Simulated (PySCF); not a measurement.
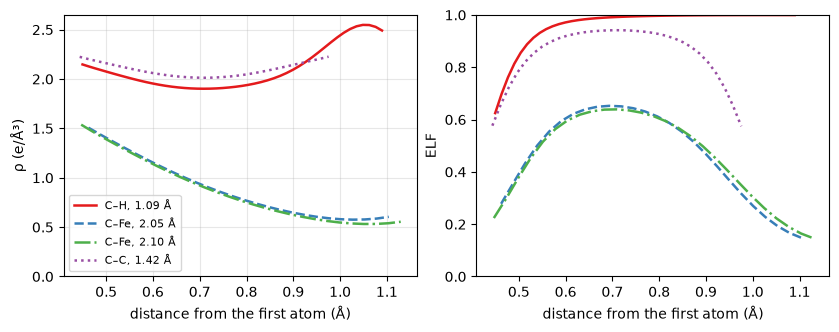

The picture shows: C₁₀H₁₀Fe (charge +1, doublet). Total electron density and electron localisation function along straight lines between neighbouring atoms. The curves leave out the atomic cores.

Geometry: PBE0-D3(BJ)/def2-SVP; ⟨S²⟩ = 0.83, above the pure value of 0.75.

Method: DFT single point, gas phase, functional BHandHLYP in PySCF 2.14.0, density-fitted response routines.

```yaml
atoms:
  - { symbol: Fe, position_ang: [-0.0021, 0.0039, -0.0005] }
  - { symbol: C, position_ang: [1.2027, -0.0004, 1.7620] }
  - { symbol: C, position_ang: [0.3777, 1.1533, 1.7175] }
  - { symbol: C, position_ang: [-0.9805, 0.7245, 1.6558] }
  - { symbol: C, position_ang: [-0.9870, -0.7050, 1.6588] }
  - { symbol: C, position_ang: [0.3668, -1.1461, 1.7225] }
  - { symbol: C, position_ang: [1.2047, 0.0021, -1.7612] }
  - { symbol: C, position_ang: [0.3746, 1.1523, -1.7200] }
  - { symbol: C, position_ang: [-0.9818, 0.7178, -1.6585] }
  - { symbol: C, position_ang: [-0.9823, -0.7117, -1.6586] }
  - { symbol: C, position_ang: [0.3736, -1.1472, -1.7202] }
  - { symbol: H, position_ang: [2.2928, -0.0057, 1.7747] }
  - { symbol: H, position_ang: [0.7250, 2.1864, 1.7094] }
  - { symbol: H, position_ang: [-1.8565, 1.3715, 1.6212] }
  - { symbol: H, position_ang: [-1.8689, -1.3441, 1.6258] }
  - { symbol: H, position_ang: [0.7042, -2.1825, 1.7175] }
  - { symbol: H, position_ang: [2.2948, 0.0016, -1.7729] }
  - { symbol: H, position_ang: [0.7174, 2.1869, -1.7132] }
  - { symbol: H, position_ang: [-1.8606, 1.3611, -1.6260] }
  - { symbol: H, position_ang: [-1.8615, -1.3544, -1.6255] }
  - { symbol: H, position_ang: [0.7155, -2.1821, -1.7127] }
```

Question: What can be read from the curves?

Answer: C–H (1.09 Å): ρ is about 2 e/Å³ halfway; the ELF climbs to about 1 towards the hydrogen, as it does in any bond to H (a covalent bond by its length).
C–Fe (2.05 Å): the density is about 0.58 e/Å³ at the midpoint; the ELF peaks at about 0.65 in the valence shell of C, 0.7 Å from its nucleus, and is about 0.25 at the midpoint.
C–Fe (2.10 Å): ρ is about 0.53 e/Å³ halfway; the ELF peaks at about 0.65 in the valence shell of C, 0.7 Å from its nucleus, and is about 0.20 at the midpoint.
C–C (1.42 Å): ρ is about 2 e/Å³ halfway; the ELF peaks at about 0.95 between the atoms: a covalent bond.

The PySCF run behind this (21 atoms in its input, one SCF iteration) needed 16 min (wall time) on one thread of Intel Xeon Platinum 8488C, with a peak memory of 1.4 GiB. The host was shared with other jobs, which can slow a run.
